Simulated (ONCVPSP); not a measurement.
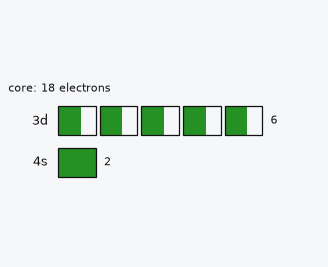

Fig. 1: The valence shells of the reference configuration: a box for each of the 2l + 1 orbitals, shaded by the share of the shell that is filled, with the electron count at the right.

## Fe: pseudopotential generation

System: iron (Fe, Z = 26), core [Ar], reference valence 3d6 4s2, valence charge 8.
Method: ONCV potential, BLYP, scalar-relativistic, made with ONCVPSP 4.0.1.

Input file:
```
# ATOM AND REFERENCE CONFIGURATION
# atsym  z   nc   nv     iexc    psfile
  Fe 26.00    5    2  -106131      upf
#
#   n    l    f
    1    0    2.00
    2    0    2.00
    2    1    6.00
    3    0    2.00
    3    1    6.00
    3    2    6.00
    4    0    2.00
#
# PSEUDOPOTENTIAL AND OPTIMIZATION
# lmax
    2
#
#   l,   rc,      ep,       ncon, nbas, qcut
    0    1.80    0.00    3    5    3.40
    1    1.75    0.36    3    6    4.30
    2    1.50    0.00    4    9   12.30
#
# LOCAL POTENTIAL
# lloc, lpopt,  rc(5),   dvloc0
    4    5    1.25    0.00
#
# VANDERBILT-KLEINMAN-BYLANDER PROJECTORs
# l, nproj, debl
    0    2    3.10
    1    2    0.50
    2    2    2.40
#
# MODEL CORE CHARGE
# icmod, fcfact, rcfact
    3    5.75    1.35
#
# LOG DERIVATIVE ANALYSIS
# epsh1, epsh2, depsh
   -2.00    5.00    0.02
#
# OUTPUT GRID
# rlmax, drl
    6.00    0.01
#
# TEST CONFIGURATIONS
# ncnf
    4
# nvcnf
#   n    l    f
    2
    3    2    6.00
    4    0    1.00
#
    2
    3    2    6.00
    4    0    0.00
#
    2
    3    2    5.00
    4    0    0.00
#
    3
    3    2    6.00
    4    0    1.00
    4    1    1.00
#
```

Hardware: 1 CPU thread, shared host.

Run as:
```bash
oncvpsp.x < Fe.dat > Fe.out
```

Log (extracts):
```
ONCVPSP  (Optimized Norm-Conservinng Vanderbilt PSeudopotential)
scalar-relativistic version 4.0.1

ONCVPSP  (Optimized Norm-Conservinng Vanderbilt PSeudopotential)
scalar-relativistic version 4.0.1 03/01/2019

While it is not required under the terms of the GNU GPL, it is
suggested that you cite D. R. Hamann, Phys. Rev. B 88, 085117 (2013)
in any publication utilizing these pseudopotentials.

test_data: must have ncon+3 <= nbas <= ncon+5, l=   0
 for nproj=2
ERROR: test_data found   1 ERROR; stopping
```

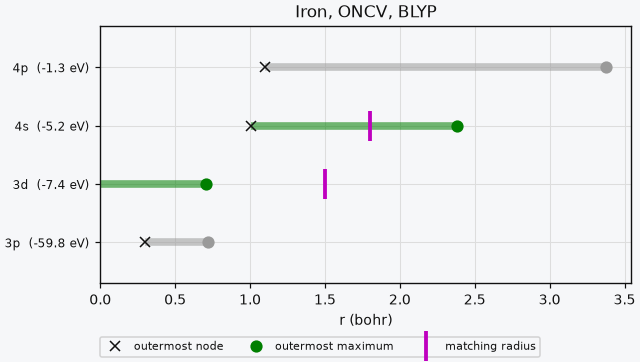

Fig. 2: Outer shells of the all-electron reference atom: each bar runs from the outermost node (or the nucleus) to the outermost maximum of u(r); the tick is the radius chosen for the pseudo-wave. Shells without a tick have no pseudo-wave of their own. Levels, nodes and maxima are from ld1.x, scalar-relativistic.

- Radii against the shells: 3d: 1.50 bohr, outside the maximum; 4s: 1.80 bohr, between node and maximum.

Outcome:

- outcome: refused by the program

What went wrong:

The generator stopped with the message “test_data: must have ncon+3 <= nbas <= ncon+5, l= 0”. In words: the input breaks a rule of the program on the basis size: nbas must lie between ncon + 3 and ncon + 5.

Cost: the ONCVPSP run behind this lasted 0.01 s of wall time on one thread (processor not recorded).
